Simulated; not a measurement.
**Single-point calculation, with input and output: EuPt2 (part 1 of 2)**

EuPt2 (Fd-3m, 6 atoms in the cell), computed with DFT PBE, scalar-relativistic, plane waves, PAW, spin-polarised.

The structure was built on a prototype by a generator; it need not be a known phase. Figures and captions count atoms from 1; the log counts them from 0 in places.

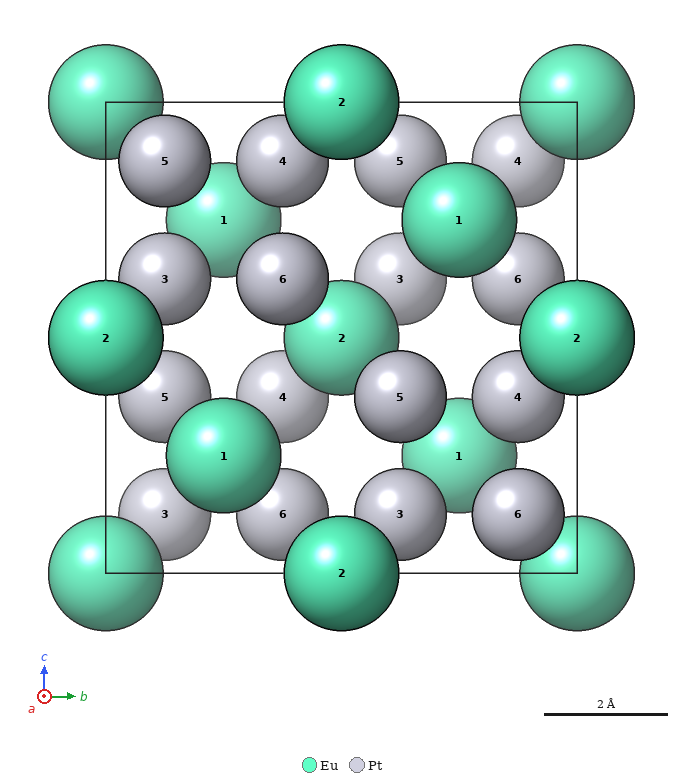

Figure 1. The input geometry (spheres-only view of the cell 4 times as large as that of the calculation, set on its symmetry axes, along the a axis; atoms are numbered from 1 in the order of the input). An atom can appear more than once, as a periodic image.

### Summary

```csv
quantity,value
outcome,converged
space group (tolerance 0.01 Å),Fd-3m (227)
electrons treated,106
free energy,−67630.9226 eV
Fermi energy,19.639 eV
gap on the k-point mesh,none (metallic)
net moment of the cell,13.80 μB
integrated absolute moment,14.05 μB
pressure,7.29 GPa
largest force (length of the vector),under 0.001 eV/Å
hardware,"8 threads of Arm Neoverse V2, 24 GiB of memory available, shared host"
wall time,2.7 s (CPU time 17 s)
peak memory,0.61 GiB
```

### Notes

The electronic state found may not be the lowest one. Spin–orbit coupling is left out, which matters for Pt. The cell is under a pressure of 7.3 GPa at this level, so it is not at its equilibrium volume.

### The input
```yaml
crystal:
  lattice:
    - [0.0, 3.83319371, 3.83319371]
    - [3.83319371, 0.0, 3.83319371]
    - [3.83319371, 3.83319371, 0.0]
  atoms:
    - { symbol: Eu, position: [0.75, 0.75, 0.75], spin: 7.0 }
    - { symbol: Eu, position: [0.5, 0.5, 0.5], spin: 7.0 }
    - { symbol: Pt, position: [0.125, 0.125, 0.125] }
    - { symbol: Pt, position: [0.625, 0.125, 0.125] }
    - { symbol: Pt, position: [0.125, 0.625, 0.125] }
    - { symbol: Pt, position: [0.125, 0.125, 0.625] }
basis:
  ecutwfc: 420
kpoints:
  mp_grid: { grid: [4, 4, 4] }
hamiltonian:
  xc: pbe
scf:
  occupations: { method: gaussian, width: 0.1 }
  lower_state_search: "off"
output:
  forces: true
  stress: true
  eigenvalues: true
  populations: true
  hubbard: { sites: [{ species: Eu, l: f }] }
magnetization:
  spin_polarized: true
```

Launch command:
```bash
dft run input.yaml --threads 8 --pin off --max-ram 14336MiB --backend cpu --events-out ev --progress --plain --runs-dir out
```

### What the program printed
```
Eu: projections on atomic orbitals take those of the free atom [Kr 4d10] 4f7 5s2 5p6 5d0 6s2, of charge +0.00 (hamiltonian.pseudopotentials.projection_atoms); the dataset's partial waves leave at most 1.0e-3 of an orbital's norm unspanned inside its sphere
Engine: dft, aarch64-unknown-linux-gnu
Pseudopotentials: kind: paw
Pseudopotential: Eu, paw, valence charge 17, recommended cutoff 420 eV (normal), Eu.paw
Pseudopotential: Pt, paw, valence charge 18, recommended cutoff 420 eV (normal), Pt.paw
Functional definition: PBE
  parameter kappa = 0.804
  parameter beta = 0.06672455060314922
  exchange = pbe_x(kappa = kappa, mu = beta*pi^2/3)
  correlation = pbe_c(beta = beta)
Crystal: 6 atoms, lattice volume = 112.645 Å³
Basis set: ecut = 420 eV, 2229 PW (Γ), exchange–correlation on 80×80×80 points (8 copies of the dense FFT grid, shifted against one another)
Bands: 72, of which v1, the nominal top of the filled ones, is band 53 counted from 1 (52 counted from 0)
Symmetry: 48 space group operations
Space group: Fd-3m (ITA 227), of the structure as read, at distance tolerance 4.8e-5 Å
Magnetic group: BNS 227.128 (UNI 1630), of the structure as read, at distance tolerance 4.8e-5 Å
k-points: 8 of 64
Non-local potential: Eu, projectors of the file, l = 0: 3, l = 1: 2, l = 2: 2, l = 3: 3
Non-local potential: Pt, projectors of the file, l = 0: 3, l = 1: 2, l = 2: 2, l = 3: 1
PAW form: soft (Blöchl's): semilocal exchange-correlation on the pseudo side does not see the compensation charge
PAW one-centre angular grid: Eu, 590 points (default); XC on 64 Gauss nodes
PAW one-centre angular grid: Pt, 590 points (default); XC on 64 Gauss nodes
Initial density: superposition of atomic densities (chi_scale 0.1, normalization cell)
Starting moments: Σ|m| = 14 μB on 2 of 6 sites
Initial wavefunctions: pseudopotential atomic-orbital guess
Functional: x = pbe(κ = 0.804, μ = 0.2195149727645171), c = pbe(β = 0.06672455060314922)
SCF iter   1: F=—  HF=-67631.118345 eV  |F-HF|=—  |Δ(HF+E_count)|=         —  Δρ=2.74e-1 (↑2.74e-1 ↓2.02e-1)  dr2=4.32e1  dr2_m=5.42e1  M=14.887 μB ∫|m|=15.581 μB  β_m=1.00  ethr=3.10e-3  ⟨swp⟩=5.7  Hψ=3648  notcnv=0  defer=3
preconditioner: auto → Kerker (q_TF=auto, 2.701 Å⁻¹)  [metal: Δε(μ)=0.015 eV  Ē_g=8.245 eV  σ=0.100 eV  W_gap=0.08  n_scr=26 (ndim 8)  ℏωp=29.3 eV  f_vac=0.000  D(μ)=7.82/eV (n_scr^D=64)]
spin=Collinear: Kerker preconditioning applied to the charge; magnetization (m = ρ↑ − ρ↓) channel mixes plain (no charge-response kernel on spin).
SCF iter   2: F=—  HF=-67615.196459 eV  |F-HF|=—  |Δ(HF+E_count)|=    1.59e1  Δρ=3.62e-2 (↑2.14e-2 ↓3.62e-2)  dr2=2.89e0  dr2_m=1.83e-1  M=13.634 μB ∫|m|=14.227 μB  β_m=0.30  ethr=3.10e-3  ⟨swp⟩=3.5  Hψ=2594  notcnv=0  defer=114
SCF iter   3: F=—  HF=-67621.662926 eV  |F-HF|=—  |Δ(HF+E_count)|=    6.47e0  Δρ=5.78e-2 (↑5.78e-2 ↓2.11e-2)  dr2=3.31e0  dr2_m=1.31e0  M=14.109 μB ∫|m|=14.710 μB  β_m=1.00  ethr=2.73e-3  ⟨swp⟩=3.1  Hψ=2122  notcnv=0  defer=103
SCF iter   4: F=—  HF=-67626.026973 eV  |F-HF|=—  |Δ(HF+E_count)|=    4.36e0  Δρ=1.34e-2 (↑1.34e-2 ↓8.29e-3)  dr2=3.32e-1  dr2_m=2.86e-2  M=14.010 μB ∫|m|=14.295 μB  β_m=1.00  ethr=2.73e-3  ⟨swp⟩=2.9  Hψ=2256  notcnv=0  defer=111
SCF iter   5: F=—  HF=-67628.804131 eV  |F-HF|=—  |Δ(HF+E_count)|=    2.78e0  Δρ=6.09e-2 (↑6.09e-2 ↓8.88e-3)  dr2=4.82e0  dr2_m=1.01e0  M=13.007 μB ∫|m|=13.298 μB  β_m=0.30  ethr=3.13e-4  ⟨swp⟩=3.2  Hψ=2023  notcnv=0  defer=114
SCF iter   6: F=—  HF=-67629.777723 eV  |F-HF|=—  |Δ(HF+E_count)|=   9.74e-1  Δρ=2.85e-2 (↑2.85e-2 ↓3.56e-3)  dr2=7.40e-1  dr2_m=2.40e-1  M=14.090 μB ∫|m|=14.358 μB  β_m=1.00  ethr=3.13e-4  ⟨swp⟩=3.0  Hψ=1899  notcnv=0  defer=114
SCF iter   7: F=—  HF=-67630.327497 eV  |F-HF|=—  |Δ(HF+E_count)|=   5.50e-1  Δρ=1.72e-2 (↑1.72e-2 ↓3.62e-3)  dr2=3.33e-1  dr2_m=9.66e-2  M=13.504 μB ∫|m|=13.838 μB  β_m=0.30  ethr=3.13e-4  ⟨swp⟩=2.7  Hψ=2009  notcnv=0  defer=117
SCF iter   8: F=—  HF=-67630.650375 eV  |F-HF|=—  |Δ(HF+E_count)|=   3.23e-1  Δρ=2.57e-2 (↑2.57e-2 ↓3.74e-3)  dr2=8.99e-1  dr2_m=1.64e-1  M=13.292 μB ∫|m|=13.682 μB  β_m=0.30  ethr=3.13e-4  ⟨swp⟩=2.1  Hψ=1301  notcnv=0  defer=121
SCF iter   9: F=—  HF=-67630.800630 eV  |F-HF|=—  |Δ(HF+E_count)|=   1.50e-1  Δρ=2.30e-2 (↑2.30e-2 ↓4.51e-3)  dr2=8.41e-1  dr2_m=9.97e-2  M=13.272 μB ∫|m|=13.675 μB  β_m=0.30  ethr=3.13e-4  ⟨swp⟩=1.5  Hψ=1115  notcnv=0  defer=121
SCF iter  10: F=—  HF=-67630.840484 eV  |F-HF|=—  |Δ(HF+E_count)|=   3.99e-2  Δρ=1.55e-2 (↑1.55e-2 ↓5.45e-3)  dr2=1.41e-1  dr2_m=1.09e-1  M=13.934 μB ∫|m|=14.166 μB  β_m=1.00  ethr=3.13e-4  ⟨swp⟩=2.4  Hψ=1371  notcnv=0  defer=121
SCF iter  11: F=—  HF=-67630.854042 eV  |F-HF|=—  |Δ(HF+E_count)|=   1.36e-2  Δρ=5.66e-3 (↑5.66e-3 ↓1.16e-3)  dr2=4.84e-2  dr2_m=6.93e-3  M=13.899 μB ∫|m|=14.133 μB  β_m=1.00  ethr=1.33e-4  ⟨swp⟩=1.8  Hψ=1282  notcnv=0  defer=121
SCF iter  12: F=—  HF=-67630.892293 eV  |F-HF|=—  |Δ(HF+E_count)|=   3.83e-2  Δρ=7.44e-4 (↑7.01e-4 ↓7.44e-4)  dr2=1.13e-3  dr2_m=2.96e-4  M=13.817 μB ∫|m|=14.067 μB  β_m=0.30  ethr=4.57e-5  ⟨swp⟩=1.8  Hψ=1185  notcnv=0  defer=121
Mixer restart at iter 12: flushing history
spin-set hold released at iteration 12 (site moments contracting): the magnetisation degrees of freedom join the quasi-Newton model from the next iteration; the mixer history was flushed
SCF iter  13: F=—  HF=-67630.907296 eV  |F-HF|=—  |Δ(HF+E_count)|=   1.50e-2  Δρ=1.43e-3 (↑1.43e-3 ↓7.01e-4)  dr2=9.85e-4  dr2_m=1.11e-3  M=13.785 μB ∫|m|=14.042 μB  β_m=0.48  ethr=1.06e-6  ⟨swp⟩=2.0  Hψ=1545  notcnv=0  defer=121
SCF iter  14: F=—  HF=-67630.928357 eV  |F-HF|=—  |Δ(HF+E_count)|=   2.11e-2  Δρ=1.04e-2 (↑1.04e-2 ↓1.40e-3)  dr2=1.41e-1  dr2_m=2.66e-2  M=13.967 μB ∫|m|=14.191 μB  β_m=0.16  ethr=9.30e-7  ⟨swp⟩=2.1  Hψ=1799  notcnv=0  defer=121  recentre
SCF iter  15: F=—  HF=-67630.918619 eV  |F-HF|=—  |Δ(HF+E_count)|=   9.74e-3  Δρ=1.16e-3 (↑1.16e-3 ↓4.86e-4)  dr2=7.43e-4  dr2_m=6.64e-4  M=13.786 μB ∫|m|=14.043 μB  β_m=0.41  ethr=9.30e-7  ⟨swp⟩=2.4  Hψ=1777  notcnv=0  defer=121
SCF iter  16: F=—  HF=-67630.922608 eV  |F-HF|=—  |Δ(HF+E_count)|=   3.99e-3  Δρ=8.88e-4 (↑8.88e-4 ↓1.73e-4)  dr2=7.19e-4  dr2_m=2.67e-4  M=13.785 μB ∫|m|=14.041 μB  β_m=0.71  ethr=7.01e-7  ⟨swp⟩=2.0  Hψ=1531  notcnv=0  defer=121
SCF iter  17: F=—  HF=-67630.922591 eV  |F-HF|=—  |Δ(HF+E_count)|=   1.69e-5  Δρ=1.12e-4 (↑1.12e-4 ↓1.88e-5)  dr2=2.12e-5  dr2_m=2.83e-6  M=13.795 μB ∫|m|=14.048 μB  β_m=0.71  ethr=6.78e-7  ⟨swp⟩=1.0  Hψ=1031  notcnv=0  defer=121
SCF iter  18: F=—  HF=-67630.922590 eV  |F-HF|=—  |Δ(HF+E_count)|=   1.37e-6  Δρ=8.26e-6 (↑4.76e-6 ↓8.26e-6)  dr2=1.89e-7  dr2_m=1.95e-8  M=13.797 μB ∫|m|=14.050 μB  β_m=0.71  ethr=2.00e-8  ⟨swp⟩=1.3  Hψ=1174  notcnv=0  defer=121
SCF iter  19: F=—  HF=-67630.922590 eV  |F-HF|=—  |Δ(HF+E_count)|=   2.28e-7  Δρ=3.91e-5 (↑3.91e-5 ↓8.47e-6)  dr2=2.00e-6  dr2_m=3.57e-7  M=13.798 μB ∫|m|=14.051 μB  β_m=0.71  ethr=9.43e-11  ⟨swp⟩=12.2  Hψ=5382  notcnv=0
SCF iter  20: F=—  HF=-67630.922590 eV  |F-HF|=—  |Δ(HF+E_count)|=   1.68e-8  Δρ=2.69e-5 (↑2.69e-5 ↓4.41e-6)  dr2=8.65e-7  dr2_m=2.00e-7  M=13.797 μB ∫|m|=14.050 μB  β_m=0.81  ethr=1.79e-10  ⟨swp⟩=2.0  Hψ=1591  notcnv=0
SCF iter  21: F=—  HF=-67630.922590 eV  |F-HF|=—  |Δ(HF+E_count)|=   1.98e-8  Δρ=1.30e-5 (↑1.30e-5 ↓2.08e-6)  dr2=2.18e-7  dr2_m=4.47e-8  M=13.797 μB ∫|m|=14.050 μB  β_m=0.91  ethr=1.79e-10  ⟨swp⟩=1.2  Hψ=1040  notcnv=0
SCF iter  22: F=-67630.922590 eV  HF=-67630.922590 eV  |F-HF|=6.74e-9  |Δ(HF+E_count)|=   6.75e-9  Δρ=2.36e-6 (↑2.36e-6 ↓3.91e-7)  dr2=7.27e-9  dr2_m=1.42e-9  M=13.797 μB ∫|m|=14.050 μB  ethr=9.43e-11  ⟨swp⟩=3.5  Hψ=2571  notcnv=0
SCF 1 converged in 22 iterations: F = -67630.922590 eV  dr2 = 7.27e-9
  greatest PAW one-centre occupation: 1.000 electrons in one spin orbital (limit 2), on the Eu atom at site 1 (counted from 0), in its partial waves of l = 0
```

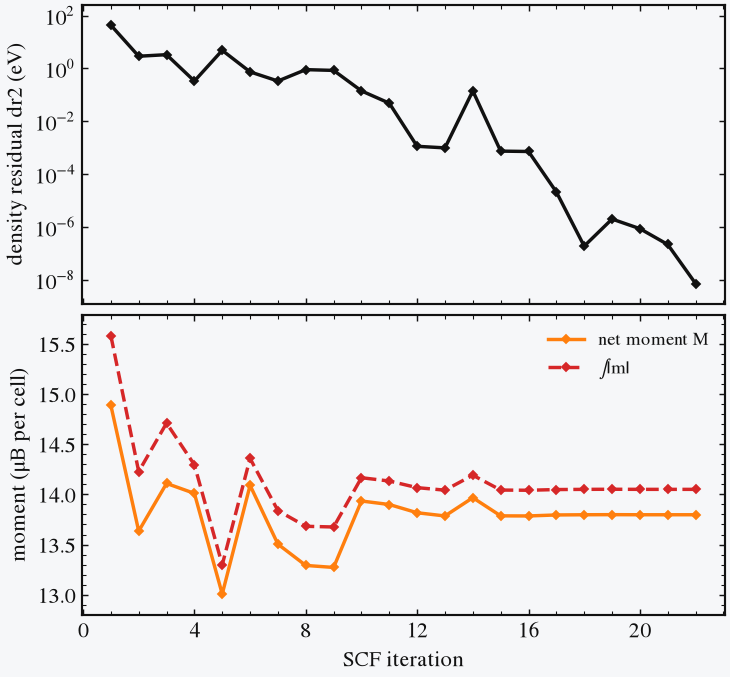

Figure 2. Convergence of the self-consistent field: density residual dr2 and magnetic moment against the SCF iteration. The residual falls unevenly and jumps up by a factor of two or more 4 times on the way down. The net moment goes from 14.9 to 13.8 μB per cell.
